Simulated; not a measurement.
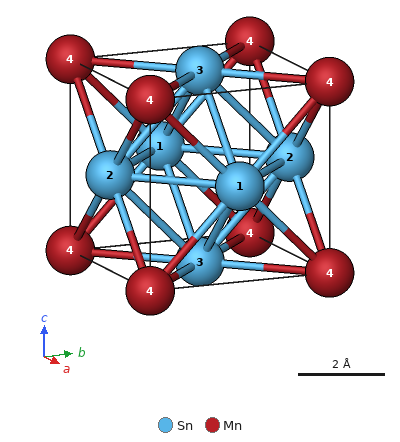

The input geometry (ball-and-stick view of the cell of the calculation, seen slightly off an axis; atoms are numbered from 1 in the order of the input). An atom can appear more than once, as a periodic image.

## Single-point calculation of MnSn$_{3}$

System: MnSn$_{3}$ (4 atoms in the cell).
Method: DFT PBE, scalar-relativistic, plane waves, PAW, spin-polarised.

The structure was built on a prototype by a generator; it need not be a known phase. It belongs to a series of runs on one base structure; here: held moment: 4.38 μB a cell. Figures and captions count atoms from 1; the log counts them from 0 in places.

## Input file
```yaml
crystal:
  lattice:
    - [4.6027677977, 0.0, 0.0]
    - [0.0, 4.6027677977, 0.0]
    - [0.0, 0.0, 4.6027677977]
  atoms:
    - { symbol: Sn, position: [0.0, 0.5, 0.5] }
    - { symbol: Sn, position: [0.5, 0.0, 0.5] }
    - { symbol: Sn, position: [0.5, 0.5, 0.0] }
    - { symbol: Mn, position: [0.0, 0.0, 0.0] }
basis:
  ecutwfc: 420
kpoints:
  mp_grid: { grid: [10, 10, 10] }
hamiltonian:
  xc: pbe
scf:
  occupations: { method: gaussian, width: 0.1 }
  lower_state_search: "off"
output:
  forces: true
  stress: true
  eigenvalues: true
magnetization:
  spin_polarized: true
  initial_magnetization: 4.38
  spin_locking: { lock_magnetization: hard }
```

Hardware: 1 thread of Intel Xeon @ 2.50GHz (Skylake/Cascade Lake), 189 GiB of memory available, shared host.

Launch command:
```bash
dft run input.yaml --threads 1 --pin off --max-ram 2560MiB --backend cpu --events-out ev --progress --plain --runs-dir out
```

## Output
```
Warning: output.stress: scf.convergence.dr2_threshold = 1e-7 eV (the SCF's general default) is looser than the 4e-10 eV advised for a printed stress (1e-10 eV for each atom of the cell: 4). What an SCF threshold leaves in a stress goes as its square root, and in the free energy as the threshold itself, and one threshold admits the most on a small cell: of the crystals measured, under no hybrid functional and no lock of the moments, on runs that ended without the residual-converged pass, on stresses that held no estimate of that error, the worst erred by over 100 MPa in a component at 1e-7 eV an atom and by under 5 at 1e-10. Set scf.convergence.dr2_threshold to 4e-10 eV or tighter. The threshold is an SCF's pass mark: one that does not reach it within its budget of iterations ends unconverged, or closes short of it on a stop that the run arms, and scf.convergence.dr2_threshold's page says what that costs each kind of run
Engine: dft, x86_64-unknown-linux-gnu
Pseudopotentials: kind: paw
Pseudopotential: Sn, paw, valence charge 14, recommended cutoff 420 eV (normal), Sn.paw
Pseudopotential: Mn, paw, valence charge 15, recommended cutoff 420 eV (normal), Mn.paw
Functional definition: PBE
  parameter kappa = 0.804
  parameter beta = 0.06672455060314922
  exchange = pbe_x(kappa = kappa, mu = beta*pi^2/3)
  correlation = pbe_c(beta = beta)
Crystal: 4 atoms, lattice volume = 97.512 Å³
Basis set: ecut = 420 eV, 1935 PW (Γ), exchange–correlation on 64×64×64 points (8 copies of the dense FFT grid, shifted against one another)
Bands: 37, of which v1, the nominal top of the filled ones, is band 29 counted from 1 (28 counted from 0)
Symmetry: 48 space group operations
Space group: Pm-3m (ITA 221), of the structure as read, at distance tolerance 4.6e-5 Å
Magnetic group: BNS 221.92 (UNI 1594), of the structure as read, at distance tolerance 4.6e-5 Å
k-points: 56 of 1000
Non-local potential: Sn, projectors of the file, l = 0: 2, l = 1: 2, l = 2: 2, l = 3: 2
Non-local potential: Mn, projectors of the file, l = 0: 3, l = 1: 2, l = 2: 3, l = 3: 1
PAW form: soft (Blöchl's): semilocal exchange-correlation on the pseudo side does not see the compensation charge
PAW one-centre angular grid: Sn, 590 points (default); XC on 64 Gauss nodes
PAW one-centre angular grid: Mn, 590 points (default); XC on 64 Gauss nodes
Initial density: superposition of atomic densities (chi_scale 0.1, normalization cell)
Starting moments: Σ|m| = 4.38 μB on 4 of 4 sites
Initial wavefunctions: pseudopotential atomic-orbital guess
Functional: x = pbe(κ = 0.804, μ = 0.2195149727645171), c = pbe(β = 0.06672455060314922)
SCF iter   1: F=—  HF=-21969.373423 eV  |F-HF|=—  |Δ(HF+E_count)|=         —  Δρ=1.28e-1 (↑1.28e-1 ↓4.69e-2)  dr2=1.83e1  dr2_m=5.28e0  M=4.380 μB ∫|m|=4.380 μB  β_m=0.30  ethr=3.10e-3  ⟨swp⟩=6.8  Hψ=16878  notcnv=0  defer=6
preconditioner: auto → Kerker (q_TF=auto, 2.495 Å⁻¹)  [metal: Δε(μ)=0.006 eV  Ē_g=16.980 eV  σ=0.100 eV  W_gap=0.04  n_scr=26 (ndim 8)  ℏωp=26.3 eV  f_vac=0.000  D(μ)=8.65/eV (n_scr^D=92)]
spin=Collinear: Kerker preconditioning applied to the charge; magnetization (m = ρ↑ − ρ↓) channel mixes plain (no charge-response kernel on spin).
SCF iter   2: F=—  HF=-21969.523627 eV  |F-HF|=—  |Δ(HF+E_count)|=   1.50e-1  Δρ=1.11e-1 (↑4.34e-2 ↓1.11e-1)  dr2=7.05e0  dr2_m=4.67e0  M=4.380 μB ∫|m|=4.380 μB  β_m=0.31  ethr=3.10e-3  ⟨swp⟩=3.1  Hψ=9600  notcnv=0  defer=219
SCF iter   3: F=—  HF=-21969.422852 eV  |F-HF|=—  |Δ(HF+E_count)|=   1.01e-1  Δρ=7.30e-2 (↑7.30e-2 ↓4.84e-2)  dr2=1.06e0  dr2_m=3.26e0  M=4.380 μB ∫|m|=4.380 μB  β_m=0.09  ethr=3.10e-3  ⟨swp⟩=2.6  Hψ=8785  notcnv=0  defer=247
SCF iter   4: F=—  HF=-21969.622266 eV  |F-HF|=—  |Δ(HF+E_count)|=   1.99e-1  Δρ=5.81e-2 (↑5.81e-2 ↓4.91e-2)  dr2=2.19e-1  dr2_m=2.56e0  M=4.380 μB ∫|m|=4.380 μB  β_m=0.32  ethr=1.86e-3  ⟨swp⟩=1.9  Hψ=5005  notcnv=0  defer=245
SCF iter   5: F=—  HF=-21970.334804 eV  |F-HF|=—  |Δ(HF+E_count)|=   7.13e-1  Δρ=1.06e-2 (↑1.06e-2 ↓1.02e-2)  dr2=7.26e-3  dr2_m=9.39e-2  M=4.380 μB ∫|m|=4.528 μB  β_m=0.39  ethr=3.85e-4  ⟨swp⟩=2.3  Hψ=5777  notcnv=0  defer=228
SCF iter   6: F=—  HF=-21970.357937 eV  |F-HF|=—  |Δ(HF+E_count)|=   2.31e-2  Δρ=4.96e-3 (↑3.53e-3 ↓4.96e-3)  dr2=5.65e-3  dr2_m=1.45e-2  M=4.380 μB ∫|m|=4.622 μB  β_m=0.70  ethr=1.27e-5  ⟨swp⟩=2.1  Hψ=8359  notcnv=0  defer=230
SCF iter   7: F=—  HF=-21970.362479 eV  |F-HF|=—  |Δ(HF+E_count)|=   4.54e-3  Δρ=4.29e-3 (↑2.76e-3 ↓4.29e-3)  dr2=4.55e-3  dr2_m=1.10e-2  M=4.380 μB ∫|m|=4.585 μB  β_m=0.63  ethr=9.91e-6  ⟨swp⟩=2.0  Hψ=7346  notcnv=0  defer=230
SCF iter   8: F=—  HF=-21970.363572 eV  |F-HF|=—  |Δ(HF+E_count)|=   1.09e-3  Δρ=3.55e-3 (↑2.22e-3 ↓3.55e-3)  dr2=3.06e-3  dr2_m=7.40e-3  M=4.380 μB ∫|m|=4.593 μB  β_m=0.82  ethr=7.98e-6  ⟨swp⟩=1.0  Hψ=4031  notcnv=0  defer=230
SCF iter   9: F=—  HF=-21970.365118 eV  |F-HF|=—  |Δ(HF+E_count)|=   1.55e-3  Δρ=1.54e-3 (↑6.26e-4 ↓1.54e-3)  dr2=1.20e-3  dr2_m=1.05e-3  M=4.380 μB ∫|m|=4.607 μB  β_m=0.76  ethr=5.38e-6  ⟨swp⟩=1.6  Hψ=4366  notcnv=0  defer=230
SCF iter  10: F=—  HF=-21970.365263 eV  |F-HF|=—  |Δ(HF+E_count)|=   1.45e-4  Δρ=2.18e-4 (↑1.30e-4 ↓2.18e-4)  dr2=1.73e-4  dr2_m=2.21e-6  M=4.380 μB ∫|m|=4.612 μB  β_m=0.72  ethr=2.11e-6  ⟨swp⟩=1.5  Hψ=4519  notcnv=0  defer=229
SCF iter  11: F=—  HF=-21970.365245 eV  |F-HF|=—  |Δ(HF+E_count)|=   1.83e-5  Δρ=5.73e-5 (↑1.63e-5 ↓5.73e-5)  dr2=3.05e-6  dr2_m=1.15e-6  M=4.380 μB ∫|m|=4.610 μB  β_m=0.76  ethr=3.03e-7  ⟨swp⟩=1.7  Hψ=4170  notcnv=0  defer=229
SCF iter  12: F=—  HF=-21970.365247 eV  |F-HF|=—  |Δ(HF+E_count)|=   2.62e-6  Δρ=5.37e-6 (↑5.16e-6 ↓5.37e-6)  dr2=6.40e-8  dr2_m=6.30e-9  M=4.380 μB ∫|m|=4.610 μB  β_m=0.88  ethr=1.75e-10  ⟨swp⟩=9.7  Hψ=19033  notcnv=0
SCF iter  13: F=-21970.365247 eV  HF=-21970.365247 eV  |F-HF|=5.53e-9  |Δ(HF+E_count)|=   4.64e-8  Δρ=1.82e-6 (↑1.82e-6 ↓1.19e-6)  dr2=1.01e-8  dr2_m=5.30e-10  M=4.380 μB ∫|m|=4.610 μB  ethr=1.12e-10  ⟨swp⟩=2.1  Hψ=13315  notcnv=0
SCF 1 converged in 13 iterations: F = -21970.365247 eV  dr2 = 1.01e-8
  greatest PAW one-centre occupation: 1.003 electrons in one spin orbital (limit 2), on the Mn atom at site 3 (counted from 0), in its partial waves of l = 1
```

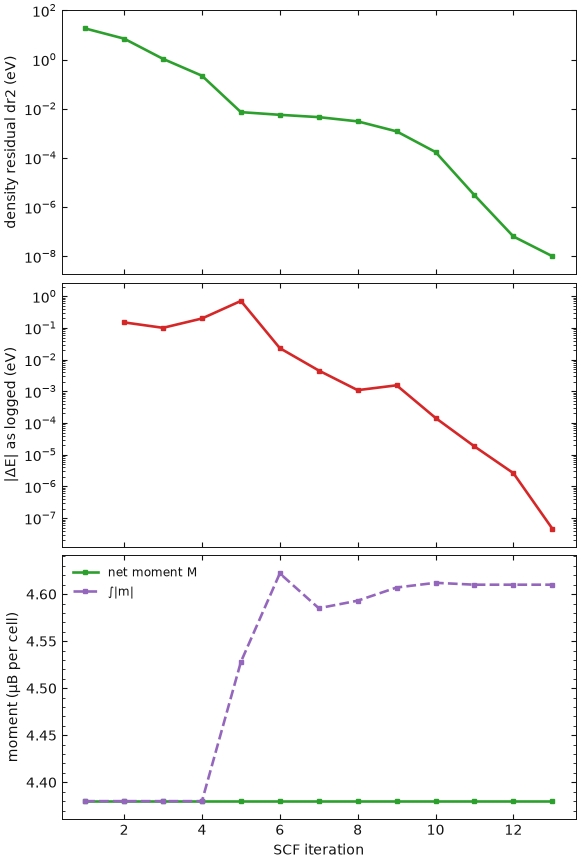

Convergence of the self-consistent field: density residual dr2, size of the energy change and magnetic moment against the SCF iteration. The residual falls at every step. The net moment stays at 4.4 μB per cell.

```
SCF converged after 13 iterations
Stability checked in part: among states of this total moment the steps that led to this state did not find it unstable. No probe was made; neither looks for a lower state of another moment (fixed_total_moment; see scf.lower_state_search)
Magnetization: 4.3800 μB (30.6900 up, 26.3100 down)
Absolute magnetization: 4.6044 μB (∫|ρ↑−ρ↓|, with the PAW one-centre terms)
Spin contamination: 0.2559 ħ² per cell (⟨S²⟩ above its minimum at these occupations)
Per-site moments (μB) at R_I (Å): [(0.00021966487688043204, 1.3425424328170559), (0.00021966487688098306, 1.3425424328170559), (0.00021966487688049614, 1.3425424328170559), (4.270480133811359, 1.3425424328170559)]
Free energy (F): -21970.365247 eV
Harris-Foulkes:  -21970.365247 eV  (|F-HF|=5.53e-9)
Internal energy: -21970.352822 eV  (E = F + TS)
E sigma→0 (E₀):  -21970.359035 eV
Entropy (-TS):   -0.012425 eV (-3.106 meV/atom)
Fermi energy:    11.561776 (↑ 11.620231, ↓ 11.503321) eV
--- Per-component energies (eV) ---
  E_band       = -515.969843
  E_kinetic    = 858.563924
  E_local      = -4638.366400  (includes V_loc(G=0)·N_el)
  E_nonlocal   = 154.383805
  E_hartree    = 2455.400854
  E_xc         = -1259.175212
  E_vxc        = -430.347551  (∫ρ·V_xc dr)
  E_paw        = -13713.208663  (= ΣΔE_a)
  E_vpaw       = -1371.011728  (= ΣTr[D̂ρ^β])
  E_aug_tail   = -0.000011  (compensation charges beyond the density's cutoff)
  E_ewald      = -5827.951120
  E_smearing   = -0.012425  (= −TS)
  E_closure    = 0.000000  (closes the sum)
  Σ components = -21970.365247   (vs F -21970.365247, Δ=0.00e0)
--- Forces (eV/Å), atoms counted from 1 ---
  atom   1  Sn     0.00000000    -0.00000000     0.00000000
  atom   2  Sn    -0.00000000    -0.00000000     0.00000000
  atom   3  Sn     0.00000000     0.00000000     0.00000000
  atom   4  Mn    -0.00000000    -0.00000000     0.00000000
  max |Σ_I F_I| component: 2.83e-29 eV/Å
--- Stress (GPa, compression-positive) ---
        0.138092      -0.000000       0.000000
       -0.000000       0.138092       0.000000
        0.000000       0.000000       0.138092
  P = ⅓ Tr σ = 0.1381 GPa (1.381 kbar)
--- Band table (eV; the first three rows and the last of 112) ---
  k-point 0 ↑: bands = ["-70.2899", "-39.0431", "-39.0431", "-39.0431", "-10.1461", "-10.1461", "-10.1461", "-10.1343", "-10.0138", "-10.0138", "-9.9396", "-9.9396", "-9.9396", "-9.9292", "-9.9292", "-9.8339", "-9.8310", "-9.8310", "-9.8310", "0.4243", "6.5249", "6.5249", "8.2238", "8.2238", "8.2238", "8.4946", "8.4946", "8.4946", "9.0867", "9.0867", "11.0646", "14.1317", "14.1317", "14.1317", "15.4499", "15.4499", "15.4499"]
  k-point 1 ↑: bands = ["-70.2899", "-39.0431", "-39.0431", "-39.0431", "-10.1451", "-10.1390", "-10.1390", "-10.1296", "-10.0132", "-10.0097", "-9.9405", "-9.9398", "-9.9398", "-9.9331", "-9.9291", "-9.8389", "-9.8389", "-9.8374", "-9.8310", "0.4953", "6.0245", "6.5754", "8.1477", "8.1477", "8.2682", "8.4951", "8.6449", "8.6449", "9.0262", "9.4064", "11.4019", "13.8945", "13.9649", "13.9649", "14.9908", "15.2681", "15.2681"]
  k-point 2 ↑: bands = ["-70.2899", "-39.0432", "-39.0431", "-39.0431", "-10.1426", "-10.1183", "-10.1183", "-10.1162", "-10.0116", "-9.9981", "-9.9443", "-9.9430", "-9.9406", "-9.9406", "-9.9288", "-9.8616", "-9.8616", "-9.8477", "-9.8310", "0.7069", "5.0724", "6.7242", "8.0477", "8.0477", "8.3458", "8.4966", "8.8465", "8.9690", "8.9690", "9.8526", "12.4248", "13.3308", "13.3308", "13.4130", "14.0915", "15.2676", "15.2676"]
  k-point 55 ↓: bands = ["-65.9590", "-34.7893", "-34.7893", "-34.7893", "-10.0684", "-10.0684", "-10.0684", "-10.0448", "-10.0448", "-10.0448", "-10.0339", "-9.9375", "-9.9375", "-9.9375", "-9.9124", "-9.9124", "-9.8406", "-9.8406", "-9.8406", "4.6033", "4.6033", "4.6033", "6.4068", "7.4950", "7.4950", "7.4950", "10.8454", "12.3896", "12.3896", "12.5920", "12.5920", "12.5920", "18.0914", "18.0914", "18.3847", "18.3847", "18.3847"]
```

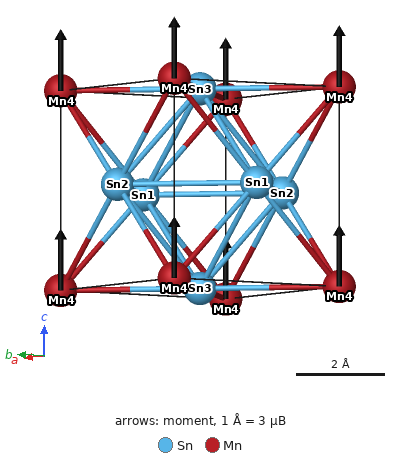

Magnetic moments of the sites as black arrows (ball-and-stick view of the cell of the calculation, seen at an oblique angle; atoms are numbered from 1 in the order of the input); small moments hardly show. The run is collinear, so the axis drawn is arbitrary. Site moments: Mn4 (4.27 μB). They are counted near the atoms and needn't add up to the moment of the cell.

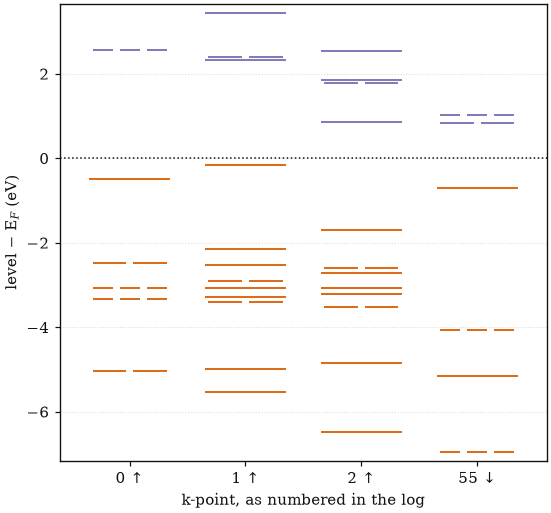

Kohn–Sham levels near the Fermi level (dotted) at the few k-points that the log prints; levels within 0.02 eV of each other stand side by side. The system is metallic on the full mesh.

## Key numbers

| quantity | value |
| --- | --- |
| outcome | converged |
| space group (tolerance 0.01 Å) | Pm-3m (221) |
| electrons treated | 57 |
| free energy | −21970.3652 eV |
| Fermi energy | 11.562 eV |
| gap on the k-point mesh | none (metallic) |
| net moment of the cell | 4.38 μB |
| integrated absolute moment | 4.60 μB |
| pressure | 0.14 GPa |
| largest force (length of the vector) | under 0.001 eV/Å |
| wall time | 60 s |
| peak memory | 0.59 GiB |

Warnings of the run: the SCF threshold is looser than advised for the printed stress.
